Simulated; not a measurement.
**Run report: ThGe₂Os₂, density-of-states calculation (part 1 of 3)**

System: ThGe₂Os₂ (I4/mmm, 5 atoms in the cell).
Method: DFT PBE0 form with exact-exchange fraction 0.35, scalar-relativistic, plane waves, PAW, no spin polarisation.

Figures and captions count atoms from 1; the log counts them from 0 in places.

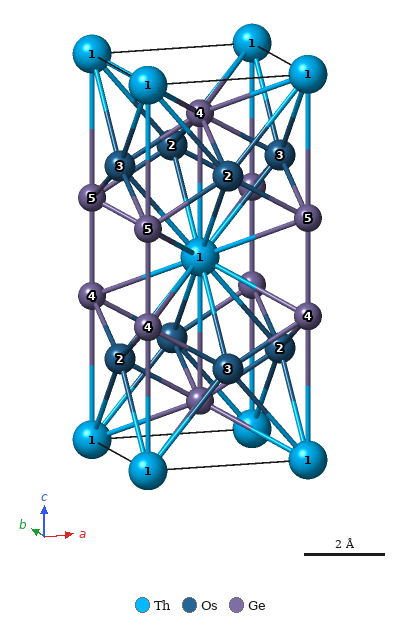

The structure as given in the input (ball-and-stick view of the cell 2 times as large as that of the calculation, set on its symmetry axes, seen slightly off an axis; atoms are numbered from 1 in the order of the input).

**Results in brief**

```json
{"quantity": "outcome", "value": "converged"}
{"quantity": "space group (tolerance 0.01 Å)", "value": "I4/mmm (139)"}
{"quantity": "electrons treated", "value": "72"}
{"quantity": "free energy", "value": "−44592.8399 eV"}
{"quantity": "Fermi energy", "value": "17.864 eV"}
{"quantity": "gap on the k-point mesh", "value": "none (metallic)"}
{"quantity": "pressure", "value": "−1.47 GPa"}
{"quantity": "largest force (length of the vector)", "value": "0.690 eV/Å"}
{"quantity": "hardware", "value": "8 threads of Arm Neoverse V1, 24 GiB of memory available, shared host"}
{"quantity": "wall time", "value": "2.5 min (CPU time 15 min)"}
{"quantity": "peak memory", "value": "4.9 GiB"}
```

Warnings of the run: the exchange loop's threshold is looser than advised for the stress; the SCF threshold is looser than advised for the printed stress. Spin–orbit coupling is left out, which matters for Os and Th.

**Input**
```yaml
crystal:
  lattice:
    - [-2.1370441436, 2.1370441436, 4.9581694486]
    - [2.1370441436, -2.1370441436, 4.9581694486]
    - [2.1370441436, 2.1370441436, -4.9581694486]
  atoms:
    - { symbol: Th, position: [0.0, 0.0, 0.0] }
    - { symbol: Os, position: [0.75, 0.25, 0.5] }
    - { symbol: Os, position: [0.25, 0.75, 0.5] }
    - { symbol: Ge, position: [0.3726705646, 0.3726705646, 0.0] }
    - { symbol: Ge, position: [0.6273294354, 0.6273294354, 0.0] }
basis:
  ecutwfc: 420
  ecutrho_ratio: 4
kpoints:
  mp_grid: { grid: [6, 6, 6] }
hamiltonian:
  xc: { exchange: pbe, correlation: pbe, exx: { coeff: 0.35 } }
scf:
  occupations: { method: gaussian, width: 0.05 }
  n_extra_bands: 16
output:
  forces: true
  stress: true
  eigenvalues: true
  populations: true
  hubbard: { sites: [{ species: Th, l: f }] }
  dos: { projected: true, de: 0.02 }
  write_density: true
  write_potential: true
  elf: true
  volumetric_format: npy
```

Command:
```bash
dft run input.yaml --threads 8 --pin off --max-ram 12288MiB --backend cpu --events-out ev --progress --plain --runs-dir out
```

**Log**
```
Warning: output.stress: scf.convergence.dr2_threshold = 1e-7 eV (the SCF's general default) is looser than the 5e-10 eV advised for a printed stress (1e-10 eV for each atom of the cell: 5). What an SCF threshold leaves in a stress goes as its square root, and in the free energy as the threshold itself, and one threshold admits the most on a small cell: of the crystals measured, under no hybrid functional and no lock of the moments, on runs that ended without the residual-converged pass, on stresses that held no estimate of that error, the worst erred by over 100 MPa in a component at 1e-7 eV an atom and by under 5 at 1e-10. Set scf.convergence.dr2_threshold to 5e-10 eV or tighter. The threshold is an SCF's pass mark: one that does not reach it within its budget of iterations ends unconverged, or closes short of it on a stop that the run arms, and scf.convergence.dr2_threshold's page says what that costs each kind of run
Warning: output.stress: scf.exx.energy_threshold = 1e-6 eV is looser than the 5e-8 eV advised for a stress under a hybrid functional (1e-8 eV for each atom of the cell: 5). Every SCF of the exchange loop can meet its threshold on dr2 while the loop round them stops early: no threshold on dr2 bounds what that leaves in the stress. Set scf.exx.energy_threshold to 5e-8 eV or tighter. The threshold is the loop's pass mark: a loop that does not reach it within its budget of cycles ends unconverged, and scf.exx.energy_threshold's page has the law
Th: projections on atomic orbitals take those of the free atom [Xe 4f14 5d10] 5f0 6s2 6p6 6d2 7s2, of charge +0.00 (hamiltonian.pseudopotentials.projection_atoms); the dataset's partial waves leave at most 9.8e-5 of an orbital's norm unspanned inside its sphere
scf.n_extra_bands = 16 over 36 filled bands (N_el = 72.0): the run solves 52 bands
Engine: dft, aarch64-unknown-linux-gnu
Pseudopotentials: kind: paw
Pseudopotential: Th, paw, valence charge 12, recommended cutoff 420 eV (normal), Th.paw
Pseudopotential: Os, paw, valence charge 16, recommended cutoff 420 eV (normal), Os.paw
Pseudopotential: Ge, paw, valence charge 14, recommended cutoff 420 eV (normal), Ge.paw
Functional definition: unnamed
  parameter a_1 = 0.35
  exchange = (1 - a_1)*pbe_x + a_1*exact_x
  correlation = pbe_c
Crystal: 5 atoms, lattice volume = 90.575 Å³
Basis set: ecut = 420 eV, 1761 PW (Γ), exchange–correlation on 80×80×80 points (8 copies of the dense FFT grid, shifted against one another)
Bands: 52, of which v1, the nominal top of the filled ones, is band 36 counted from 1 (35 counted from 0)
Symmetry: 16 space group operations
Space group: I4/mmm (ITA 139), of the structure as read, at distance tolerance 4.5e-5 Å
k-points: 30 of 216
Non-local potential: Th, projectors of the file, l = 0: 3, l = 1: 2, l = 2: 2, l = 3: 3
Non-local potential: Os, projectors of the file, l = 0: 3, l = 1: 2, l = 2: 2, l = 3: 1
Non-local potential: Ge, projectors of the file, l = 0: 2, l = 1: 2, l = 2: 3, l = 3: 1
PAW form: soft (Blöchl's): semilocal exchange-correlation on the pseudo side does not see the compensation charge
PAW frozen core: Th, regenerated for the run's functional, and the local potential with it (the file was generated under x = pbe(κ = 0.804, μ = 0.2195149727645171), c = pbe(β = 0.06672455060314922))
PAW frozen core: Os, regenerated for the run's functional, and the local potential with it (the file was generated under x = pbe(κ = 0.804, μ = 0.2195149727645171), c = pbe(β = 0.06672455060314922))
PAW frozen core: Ge, regenerated for the run's functional, and the local potential with it (the file was generated under x = pbe(κ = 0.804, μ = 0.2195149727645171), c = pbe(β = 0.06672455060314922))
PAW one-centre angular grid: Th, 590 points (default); XC on 64 Gauss nodes
PAW one-centre angular grid: Os, 590 points (default); XC on 64 Gauss nodes
PAW one-centre angular grid: Ge, 590 points (default); XC on 64 Gauss nodes
Initial density: superposition of atomic densities (neutral atoms: chi_scale 0, normalization atom), corrected by the library's trained network
Initial wavefunctions: pseudopotential atomic-orbital guess
Functional: x = pbe(κ = 0.804, μ = 0.2195149727645171), c = pbe(β = 0.06672455060314922), warm-up for x = 0.65 pbe(κ = 0.804, μ = 0.2195149727645171) + 0.35 exact, c = pbe(β = 0.06672455060314922)
SCF iter   1: F=—  HF=-44594.795245 eV  |F-HF|=—  |Δ(HF+E_count)|=         —  Δρ=5.14e-3  dr2=2.48e-2  ethr=1.77e-3  ⟨swp⟩=5.2  Hψ=6335  notcnv=0
preconditioner: auto → Kerker (q_TF=auto, 2.626 Å⁻¹)  [metal: Δε(μ)=0.030 eV  Ē_g=16.225 eV  σ=0.050 eV  W_gap=0.33  n_scr=32 (ndim 8)  ℏωp=28.7 eV  f_vac=0.000  D(μ)=4.01/eV (n_scr^D=32)]
SCF iter   2: F=—  HF=-44594.792006 eV  |F-HF|=—  |Δ(HF+E_count)|=   3.24e-3  Δρ=2.52e-3  dr2=5.88e-3  ethr=3.45e-5  ⟨swp⟩=3.1  Hψ=2949  notcnv=0  defer=1
iter 3 solved again at ethr=4.18e-7 eV; its pass at ethr=8.16e-6 eV (dr2=3.01e-4 eV) is discarded
SCF iter   3: F=—  HF=-44594.791421 eV  |F-HF|=—  |Δ(HF+E_count)|=   5.84e-4  Δρ=4.93e-4  dr2=2.99e-4  ethr=4.18e-7  ⟨swp⟩=3.0  Hψ=6326  notcnv=0
SCF iter   4: F=—  HF=-44594.791313 eV  |F-HF|=—  |Δ(HF+E_count)|=   1.09e-4  Δρ=2.66e-4  dr2=1.16e-4  ethr=4.15e-7  ⟨swp⟩=3.0  Hψ=2974  notcnv=0
SCF iter   5: F=—  HF=-44594.791290 eV  |F-HF|=—  |Δ(HF+E_count)|=   2.29e-5  Δρ=1.26e-4  dr2=3.08e-5  ethr=1.61e-7  ⟨swp⟩=3.0  Hψ=2886  notcnv=0
SCF iter   6: F=—  HF=-44594.791283 eV  |F-HF|=—  |Δ(HF+E_count)|=   6.31e-6  Δρ=4.04e-5  dr2=3.25e-6  ethr=4.27e-8  ⟨swp⟩=3.0  Hψ=2771  notcnv=0
SCF iter   7: F=—  HF=-44594.791283 eV  |F-HF|=—  |Δ(HF+E_count)|=   7.43e-7  Δρ=7.16e-6  dr2=3.20e-8  ethr=4.51e-9  ⟨swp⟩=3.7  Hψ=3403  notcnv=0
SCF iter   8: F=—  HF=-44594.791283 eV  |F-HF|=—  |Δ(HF+E_count)|=   2.07e-9  Δρ=2.07e-6  dr2=3.70e-9  ethr=4.44e-11  ⟨swp⟩=4.3  Hψ=3937  notcnv=0
SCF iter   9: F=-44594.791283 eV  HF=-44594.791283 eV  |F-HF|=1.02e-10  |Δ(HF+E_count)|=  9.53e-10  Δρ=3.86e-7  dr2=1.22e-10  ethr=5.14e-12  ⟨swp⟩=3.0  Hψ=3173  notcnv=0
SCF 1 converged in 9 iterations: F = -44594.791283 eV  dr2 = 1.22e-10
  greatest PAW one-centre occupation: 1.000 electrons in one spin orbital (limit 2), on the Os atom at site 2 (counted from 0), in its partial waves of l = 0
Initial density: handed on by an earlier stage of this run
Initial wavefunctions: those handed on with the density
Functional: x = 0.65 pbe(κ = 0.804, μ = 0.2195149727645171) + 0.35 exact, c = pbe(β = 0.06672455060314922)
Frozen-core exchange: fock
iter 1 solved again at ethr=7.56e-4 eV; its pass at ethr=1.00e-1 eV (dr2=5.45e-1 eV) is discarded
SCF iter   1: F=—  HF=-44592.881935 eV  |F-HF|=—  |Δ(HF+E_count)|=         —  Δρ=1.77e-2  dr2=6.95e-1  ethr=7.56e-4  ⟨swp⟩=4.8  Hψ=7194  notcnv=0
preconditioner: auto → Kerker (q_TF=auto, 2.626 Å⁻¹)  [metal: Δε(μ)=0.042 eV  Ē_g=13.196 eV  σ=0.050 eV  W_gap=0.43  n_scr=32 (ndim 8)  ℏωp=22.8 eV  f_vac=0.000  D(μ)=3.33/eV (n_scr^D=32)]
SCF iter   2: F=—  HF=-44592.757318 eV  |F-HF|=—  |Δ(HF+E_count)|=   1.25e-1  Δρ=8.88e-3  dr2=1.87e-1  ethr=7.56e-4  ⟨swp⟩=3.4  Hψ=3315  notcnv=0
SCF iter   3: F=—  HF=-44592.711121 eV  |F-HF|=—  |Δ(HF+E_count)|=   4.62e-2  Δρ=2.75e-3  dr2=4.09e-2  ethr=2.28e-4  ⟨swp⟩=4.0  Hψ=3874  notcnv=0
SCF iter   4: F=—  HF=-44592.705696 eV  |F-HF|=—  |Δ(HF+E_count)|=   5.42e-3  Δρ=8.66e-4  dr2=2.95e-2  ethr=1.84e-5  ⟨swp⟩=3.0  Hψ=3924  notcnv=0
SCF iter   5: F=—  HF=-44592.705181 eV  |F-HF|=—  |Δ(HF+E_count)|=   5.15e-4  Δρ=3.56e-4  dr2=3.27e-2  ethr=2.44e-6  ⟨swp⟩=3.1  Hψ=2991  notcnv=0
SCF iter   6: F=—  HF=-44592.705139 eV  |F-HF|=—  |Δ(HF+E_count)|=   4.23e-5  Δρ=8.28e-5  dr2=6.19e-6  ethr=1.44e-7  ⟨swp⟩=3.9  Hψ=3436  notcnv=0
SCF iter   7: F=—  HF=-44592.705137 eV  |F-HF|=—  |Δ(HF+E_count)|=   2.42e-6  Δρ=2.48e-5  dr2=1.31e-6  ethr=8.60e-9  ⟨swp⟩=3.1  Hψ=3825  notcnv=0
SCF iter   8: F=-44592.705136 eV  HF=-44592.705136 eV  |F-HF|=1.14e-7  |Δ(HF+E_count)|=   2.98e-7  Δρ=5.63e-6  dr2=7.77e-8  ethr=1.82e-9  ⟨swp⟩=2.4  Hψ=2865  notcnv=0
SCF 2 converged in 8 iterations: F = -44592.705136 eV  dr2 = 7.77e-8
  Residual-converged pass: ⟨swp⟩=3.7  Hψ=3632  notcnv=0  max |occ|·‖R‖ = 6.7e-6 eV (tolerance 6.7e-6 eV)  dr2=7.15e-8  dr2_onsite=3.47e-9  max |Δocc| = 2.0e-9
hybrid outer 1: dexx = +7.938e-2 eV, tail = 1.07e-1 eV
Frozen-core exchange: fock
SCF iter   1: F=—  HF=-44592.812840 eV  |F-HF|=—  |Δ(HF+E_count)|=         —  Δρ=2.94e-3  dr2=1.23e-2  ethr=7.40e-4  ⟨swp⟩=3.2  Hψ=3194  notcnv=0
preconditioner: auto → none  [insulator: Δε(μ)=0.121 eV  Ē_g=12.913 eV  σ=0.050 eV  W_gap=0.75  n_scr=32 (ndim 8)  ℏωp=22.8 eV  f_vac=0.000  D(μ)=1.40/eV (n_scr^D=10)]
SCF iter   2: F=—  HF=-44592.810856 eV  |F-HF|=—  |Δ(HF+E_count)|=   1.98e-3  Δρ=8.98e-4  dr2=4.01e-3  ethr=1.11e-5  ⟨swp⟩=3.1  Hψ=3794  notcnv=0
SCF iter   3: F=—  HF=-44592.810773 eV  |F-HF|=—  |Δ(HF+E_count)|=   8.31e-5  Δρ=1.49e-4  dr2=3.74e-3  ethr=2.88e-7  ⟨swp⟩=3.1  Hψ=2795  notcnv=0
SCF iter   4: F=—  HF=-44592.810771 eV  |F-HF|=—  |Δ(HF+E_count)|=   1.95e-6  Δρ=4.59e-5  dr2=4.10e-6  ethr=1.40e-8  ⟨swp⟩=3.6  Hψ=3661  notcnv=0
SCF iter   5: F=—  HF=-44592.810770 eV  |F-HF|=—  |Δ(HF+E_count)|=   9.31e-7  Δρ=1.50e-5  dr2=2.27e-7  ethr=5.69e-9  ⟨swp⟩=2.9  Hψ=2776  notcnv=0
SCF iter   6: F=—  HF=-44592.810770 eV  |F-HF|=—  |Δ(HF+E_count)|=   4.67e-8  Δρ=2.90e-6  dr2=3.96e-9  ethr=3.15e-10  ⟨swp⟩=3.4  Hψ=3578  notcnv=0
SCF iter   7: F=—  HF=-44592.810770 eV  |F-HF|=—  |Δ(HF+E_count)|=  1.46e-11  Δρ=5.55e-7  dr2=4.87e-10  ethr=5.51e-12  ⟨swp⟩=4.0  Hψ=4269  notcnv=0
SCF iter   8: F=-44592.810770 eV  HF=-44592.810770 eV  |F-HF|=0.00e0  |Δ(HF+E_count)|=  1.60e-10  Δρ=1.34e-7  dr2=1.47e-11  ethr=1.52e-12 (applied; sched 1.00e-12)  ⟨swp⟩=2.8  Hψ=2699  notcnv=0
SCF 3 converged in 8 iterations: F = -44592.810770 eV  dr2 = 1.47e-11
  Residual-converged pass: ⟨swp⟩=3.0  Hψ=3476  notcnv=0  max |occ|·‖R‖ = 2.6e-7 eV (tolerance 2.7e-7 eV)  dr2=1.66e-11  dr2_onsite=7.22e-12  max |Δocc| = 1.8e-13
hybrid outer 2: dexx = +1.463e-2 eV, tail = 8.48e-3 eV, Δε = 2.99e-1 eV (about 1.43e-1 eV left of the loop's levels), ΔF = 7.98e-2 eV/Å (tail 3.23e-1)
Frozen-core exchange: fock
SCF iter   1: F=—  HF=-44592.828261 eV  |F-HF|=—  |Δ(HF+E_count)|=         —  Δρ=8.65e-4  dr2=7.53e-4  ethr=5.38e-5  ⟨swp⟩=3.7  Hψ=3263  notcnv=0
preconditioner: auto → none  [insulator: Δε(μ)=0.189 eV  Ē_g=12.892 eV  σ=0.050 eV  W_gap=0.76  n_scr=32 (ndim 8)  ℏωp=22.8 eV  f_vac=0.000  D(μ)=1.44/eV (n_scr^D=10)]
SCF iter   2: F=—  HF=-44592.828206 eV  |F-HF|=—  |Δ(HF+E_count)|=   5.57e-5  Δρ=2.46e-4  dr2=5.88e-4  ethr=2.85e-7  ⟨swp⟩=3.6  Hψ=3000  notcnv=0
SCF iter   3: F=—  HF=-44592.828193 eV  |F-HF|=—  |Δ(HF+E_count)|=   1.28e-5  Δρ=6.29e-5  dr2=5.27e-4  ethr=7.70e-8  ⟨swp⟩=3.0  Hψ=2886  notcnv=0
SCF iter   4: F=—  HF=-44592.828192 eV  |F-HF|=—  |Δ(HF+E_count)|=   3.24e-7  Δρ=2.31e-5  dr2=1.45e-7  ethr=2.57e-9  ⟨swp⟩=3.7  Hψ=3721  notcnv=0
SCF iter   5: F=—  HF=-44592.828192 eV  |F-HF|=—  |Δ(HF+E_count)|=   3.29e-8  Δρ=2.54e-6  dr2=3.26e-9  ethr=2.02e-10  ⟨swp⟩=3.2  Hψ=3588  notcnv=0
SCF iter   6: F=—  HF=-44592.828192 eV  |F-HF|=—  |Δ(HF+E_count)|=   1.06e-9  Δρ=7.46e-7  dr2=2.70e-10  ethr=4.53e-12  ⟨swp⟩=3.6  Hψ=3744  notcnv=0
SCF iter   7: F=-44592.828192 eV  HF=-44592.828192 eV  |F-HF|=1.46e-11  |Δ(HF+E_count)|=  2.91e-11  Δρ=1.79e-7  dr2=1.46e-11  ethr=1.48e-12 (applied; sched 1.00e-12)  ⟨swp⟩=2.1  Hψ=2642  notcnv=0
SCF 4 converged in 7 iterations: F = -44592.828192 eV  dr2 = 1.46e-11
  Residual-converged pass: ⟨swp⟩=3.0  Hψ=3619  notcnv=0  max |occ|·‖R‖ = 2.6e-7 eV (tolerance 2.7e-7 eV)  dr2=1.49e-11  dr2_onsite=1.87e-11  max |Δocc| = 1.5e-13
hybrid outer 3: dexx = +1.160e-3 eV, tail = 1.08e-3 eV, Δε = 5.00e-1 eV (about 2.88e-1 eV left of the loop's levels), ΔF = 1.18e-2 eV/Å (tail 1.21e-1)
Frozen-core exchange: fock
```
